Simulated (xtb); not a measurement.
**Energy and gradient calculation, with input and output: Si₂H₄OF**

Si₂H₄OF, multiplicity 2, SMILES O[Si](F)[SiH3], computed with GFN2-xTB (xtb 6.7.1 later snapshot).

The geometry comes from this level: GFN2-xTB.

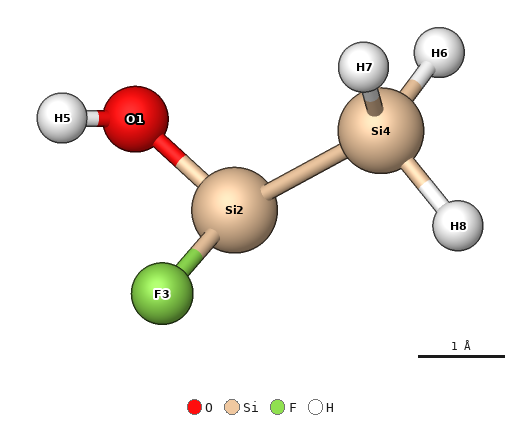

*The input geometry (ball-and-stick view, seen at a tilt; atoms are numbered from 1 in the order of the input).*

Bond lengths as drawn: F–Si 1.65 Å, H–O 0.96 Å, H–Si 1.46 to 1.47 Å, O–Si 1.63 Å and Si–Si 2.29 Å.

Key numbers

```tsv
quantity	value
outcome	converged
electrons treated	25
total energy	−14.349050 hartree
dispersion energy	−0.004721 hartree
basis functions	32
largest force	0.019 eV/Å
dipole moment	1.11 D
hardware	1 thread of Arm Neoverse V2, 24 GiB of memory available, shared host
peak memory	0.077 GiB
```

Remarks

Settings chosen away from the usual ones: method = gfn2-xtb; task = gradient; x = {"accuracy": 100}. These settings are looser than, or depart from, a standard set-up, so the numbers are not reference values for this system.

Input (coord)
```
$coord
      2.911841190913      2.361477354377     -1.253096290501  o
      2.124978129880     -0.069107284378      0.456860187890  si
      2.996746585693     -2.383039129459     -1.433678518970  f
     -2.151604370976     -0.457540489294      1.060306431266  si
      3.467042726328      2.201341962577     -2.965830666294  h
     -2.878997750867      1.703266847909      2.627796457121  h
     -3.991044883426     -0.575818447435     -1.021245792270  h
     -2.478942730284     -2.780580814297      2.528907089019  h
$end
```

File input.inp
```
$chrg 0
$spin 1
$end
```

Command:
```bash
xtb coord --grad --acc 100 -I input.inp --parallel 1 | tee run.log
```

The program's output
```
* xtb version 6.7.1
   ID    Z sym.   atoms
    1    8 o      1
    2   14 si     2, 4
    3    9 f      3
    4    1 h      5-8

           -------------------------------------------------
          |                Calculation Setup                |
           -------------------------------------------------

          program call               : xtb coord --grad --acc 100 -I input.inp --parallel 1
          coordinate file            : coord
          omp threads                :                     1

           -------------------------------------------------
          |                 G F N 2 - x T B                 |
           -------------------------------------------------

      * Hamiltonian:
        H0-scaling (s, p, d)           1.850000    2.230000    2.230000
        zeta-weighting                 0.500000
      * Dispersion:
        s8                             2.700000
        a1                             0.520000
        a2                             5.000000
        s9                             5.000000
      * Repulsion:
        kExp                           1.500000    1.000000
        rExp                           1.000000
      * Coulomb:
        alpha                          2.000000
        third order                    shell-resolved
        anisotropic                    true
        a3                             3.000000
        a5                             4.000000
        cn-shift                       1.200000
        cn-exp                         4.000000
        max-rad                        5.000000

          ...................................................
          :                      SETUP                      :
          :.................................................:
          :  # basis functions                  32          :
          :  # atomic orbitals                  30          :
          :  # shells                           14          :
          :  # electrons                        25          :
          :  max. iterations                   250          :
          :  Hamiltonian                  GFN2-xTB          :
          :  restarted?                      false          :
          :  GBSA solvation                  false          :
          :  PC potential                    false          :
          :  electronic temp.          300.0000000     K    :
          :  accuracy                  100.0000000          :
          :  -> integral cutoff          0.2000000E+02      :
          :  -> integral neglect         0.1000000E-05      :
          :  -> SCF convergence          0.1000000E-03 Eh   :
          :  -> wf. convergence          0.1000000E-01 e    :
          :  Broyden damping             0.4000000          :
          :  net charge                          0          :
          :  unpaired electrons                  1          :
          ...................................................

 iter      E             dE          RMSdq      gap      omega  full diag
   1    -14.3848351 -0.143848E+02  0.678E+00    2.62       0.0  T
   2    -14.4149300 -0.300949E-01  0.430E+00    2.34       1.0  T
   3    -14.4123334  0.259667E-02  0.253E+00    2.81       1.0  T
   4    -14.4227046 -0.103712E-01  0.106E+00    2.74       1.0  T
   5    -14.4227445 -0.399310E-04  0.534E-01    2.79       1.0  T
   6    -14.4228953 -0.150788E-03  0.214E-01    2.75       1.0  T
   7    -14.4229459 -0.505731E-04  0.535E-02    2.77       1.0  T
   8    -14.4229453  0.601690E-06  0.350E-02    2.77       1.0  T

   *** convergence criteria satisfied after 8 iterations ***

         #    Occupation            Energy/Eh            Energy/eV
      -------------------------------------------------------------
         1        2.0000           -0.8309887             -22.6124
       ...           ...                  ...                  ...
         7        2.0000           -0.4956862             -13.4883
         8        2.0000           -0.4784198             -13.0185
         9        2.0000           -0.4735779             -12.8867
        10        2.0000           -0.4336769             -11.8009
        11        2.0000           -0.4291479             -11.6777
        12        2.0000           -0.4100331             -11.1576
        13        1.0000           -0.2980267              -8.1097 (HOMO)
        14                         -0.1963853              -5.3439 (LUMO)
        15                         -0.1930283              -5.2526
        16                         -0.1603352              -4.3629
        17                         -0.1566757              -4.2634
        18                         -0.1218203              -3.3149
       ...                                ...                  ...
        30                          0.9056957              24.6452
      -------------------------------------------------------------
                  HL-Gap            0.1016414 Eh            2.7658 eV
             Fermi-level           -0.3006180 Eh           -8.1802 eV

 SCC (total)                   0 d,  0 h,  0 min,  0.003 sec
 SCC setup                      ...        0 min,  0.000 sec (  1.736%)
 Dispersion                     ...        0 min,  0.000 sec (  0.741%)
 classical contributions        ...        0 min,  0.000 sec (  0.163%)
 integral evaluation            ...        0 min,  0.001 sec ( 16.050%)
 iterations                     ...        0 min,  0.002 sec ( 50.854%)
 molecular gradient             ...        0 min,  0.001 sec ( 26.741%)
 printout                       ...        0 min,  0.000 sec (  3.383%)

         :::::::::::::::::::::::::::::::::::::::::::::::::::::
         ::                     SUMMARY                     ::
         :::::::::::::::::::::::::::::::::::::::::::::::::::::
         :: total energy             -14.349050338703 Eh    ::
         :: gradient norm              0.000855145914 Eh/a0 ::
         :: HOMO-LUMO gap              2.765804100511 eV    ::
         ::.................................................::
         :: SCC energy               -14.422942595149 Eh    ::
         :: -> isotropic ES            0.052256810030 Eh    ::
         :: -> anisotropic ES         -0.000984708114 Eh    ::
         :: -> anisotropic XC         -0.000364928511 Eh    ::
         :: -> dispersion             -0.004721422679 Eh    ::
         :: repulsion energy           0.073892256445 Eh    ::
         :: add. restraining           0.000000000000 Eh    ::
         :: total charge               0.000000000000 e     ::
         :::::::::::::::::::::::::::::::::::::::::::::::::::::

           -------------------------------------------------
          |                Property Printout                |
           -------------------------------------------------

    * Orbital Energies and Occupations

         #    Occupation            Energy/Eh            Energy/eV
      -------------------------------------------------------------
         1        2.0000           -0.8309887             -22.6124
         2        2.0000           -0.7296032             -19.8535
         3        2.0000           -0.6915759             -18.8187
         4        2.0000           -0.6138814             -16.7046
         5        2.0000           -0.5444765             -14.8160
         6        2.0000           -0.5000825             -13.6079
         7        2.0000           -0.4956862             -13.4883
         8        2.0000           -0.4784198             -13.0185
         9        2.0000           -0.4735779             -12.8867
        10        2.0000           -0.4336769             -11.8009
        11        2.0000           -0.4291479             -11.6777
        12        2.0000           -0.4100331             -11.1576
        13        1.0000           -0.2980267              -8.1097 (HOMO)
        14                         -0.1963853              -5.3439 (LUMO)
        15                         -0.1930283              -5.2526
        16                         -0.1603352              -4.3629
        17                         -0.1566757              -4.2634
        18                         -0.1218203              -3.3149
        19                         -0.0741283              -2.0171
        20                         -0.0578230              -1.5734
        21                         -0.0055182              -0.1502
        22                          0.0611921               1.6651
        23                          0.0798297               2.1723
        24                          0.1704518               4.6382
       ...                                ...                  ...
        30                          0.9056957              24.6452
      -------------------------------------------------------------
                  HL-Gap            0.1016414 Eh            2.7658 eV
             Fermi-level           -0.3006180 Eh           -8.1802 eV

     #   Z          covCN         q      C6AA      α(0)
     1   8          1.575    -0.490    22.721     6.432
     2  14          2.424     0.477   177.117    29.042
     3   9          0.704    -0.322    12.586     4.189
     4  14          3.700     0.375   100.310    19.182
     5   1          0.808     0.306     0.701     1.315
     6   1          0.918    -0.132     6.812     4.082
     7   1          0.916    -0.085     5.067     3.521
     8   1          0.918    -0.130     6.733     4.058

 Mol. C6AA /au·bohr⁶  :       1535.743187
 Mol. C8AA /au·bohr⁸  :      66731.703386
 Mol. α(0) /au        :         71.821134

Wiberg/Mayer (AO) data.
largest (>0.10) Wiberg bond orders for each atom

 ---------------------------------------------------------------------------
     #   Z sym  total        # sym  WBO       # sym  WBO       # sym  WBO
 ---------------------------------------------------------------------------
     1   8      2.170 --     2      1.216     5      0.874
     2  14      3.316 --     1      1.216     3      1.053     4      0.941
     3   9      1.125 --     2      1.053
     4  14      3.700 --     2      0.941     6      0.898     8      0.897
                             7      0.895
     5   1      0.906 --     1      0.874
     6   1      0.983 --     4      0.898
     7   1      0.992 --     4      0.895
     8   1      0.983 --     4      0.897
 ---------------------------------------------------------------------------

Topologies differ in total number of bonds
Writing topology from bond orders to xtbtopo.mol

molecular dipole:
                 x           y           z       tot (Debye)
 q only:       -0.081       0.267       0.194
   full:       -0.252       0.287      -0.214       1.114
molecular quadrupole (traceless):
                xx          xy          yy          xz          yz          zz
 q only:       -0.490       1.687      -3.029       1.634      -2.362       3.518
  q+dip:       -0.937       1.953      -3.342       0.773      -2.827       4.279
   full:       -1.149       1.896      -2.986      -0.499      -3.104       4.135

           -------------------------------------------------
          | TOTAL ENERGY              -14.349050338703 Eh   |
          | GRADIENT NORM               0.000855145914 Eh/α |
          | HOMO-LUMO GAP               2.765804100511 eV   |
           -------------------------------------------------

------------------------------------------------------------------------
------------------------------------------------------------------------
 total:
 *  cpu-time:     0 d,  0 h,  0 min,  0.009 sec
 * ratio c/w:     1.000 speedup
 SCF:
 *  cpu-time:     0 d,  0 h,  0 min,  0.003 sec
 * ratio c/w:     1.000 speedup
```

Standard error
```
normal termination of xtb
```
